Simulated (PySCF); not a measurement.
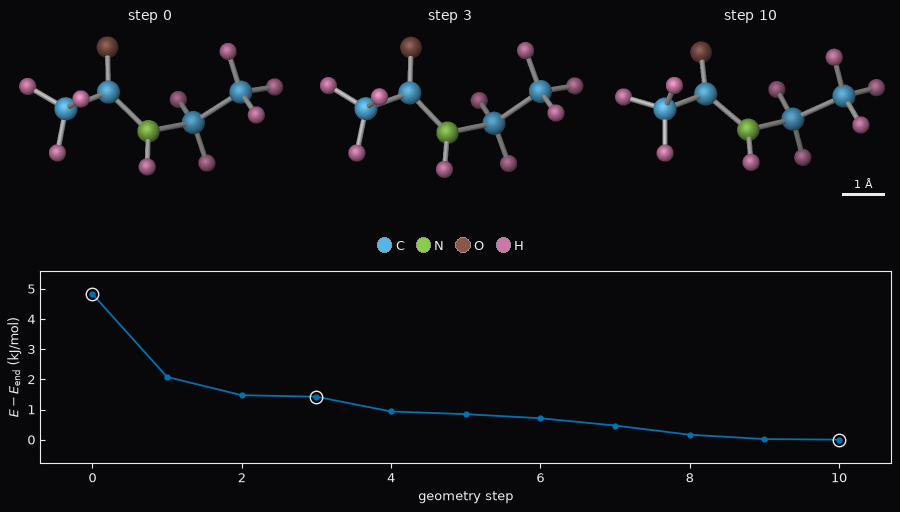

Frames of a relaxation of C₄H₉NO, marked on the history of the run. The picture is a ball-and-stick view, seen at a tilt.

The start comes from MMFF94s.

The calculation used PySCF 2.14.0, density-fitted response routines, PBE0-D3(BJ)/def2-SVP geometry optimisation, gas phase. 

What happens along the run?

The atom that moves furthest after the best rigid fit is an H atom (0.38 Å). Largest moves by element: H 0.38 Å, O 0.26 Å, C 0.12 Å, N 0.04 Å. Some distances before and after: C–N 1.376 → 1.363 Å, C–O 1.226 → 1.215 Å, C–C 1.505 → 1.513 Å, C–H 1.094 → 1.101 Å. Bond angles that change, for instance: N–C–H 109.3° → 105.9°, C–C–H 110.9° → 113.5°, H–C–H 109.5° → 107.5°. After 10 geometry steps the energy has fallen by 4.83 kJ/mol. From step 0 to 3: an H atom moves most (0.15 Å), energy −3.40 kJ/mol. From step 3 to 10: O and H atoms move most (0.36 Å), energy −1.42 kJ/mol.

```json
{"step": "0", "E − E(0), kJ/mol": "0.00"}
{"step": "1", "E − E(0), kJ/mol": "-2.75"}
{"step": "2", "E − E(0), kJ/mol": "-3.35"}
{"step": "3", "E − E(0), kJ/mol": "-3.40"}
{"step": "4", "E − E(0), kJ/mol": "-3.89"}
{"step": "5", "E − E(0), kJ/mol": "-3.98"}
{"step": "6", "E − E(0), kJ/mol": "-4.12"}
{"step": "7", "E − E(0), kJ/mol": "-4.36"}
{"step": "8", "E − E(0), kJ/mol": "-4.66"}
{"step": "9", "E − E(0), kJ/mol": "-4.81"}
{"step": "10", "E − E(0), kJ/mol": "-4.83"}
```

Time and hardware: the PBE0-D3(BJ)/def2-SVP geometry optimisation behind this (15 atoms in its input) needed 84 s (wall time) on one thread of Intel Xeon Platinum 8259CL, with a peak memory of 0.49 GiB. The host was shared with other jobs.
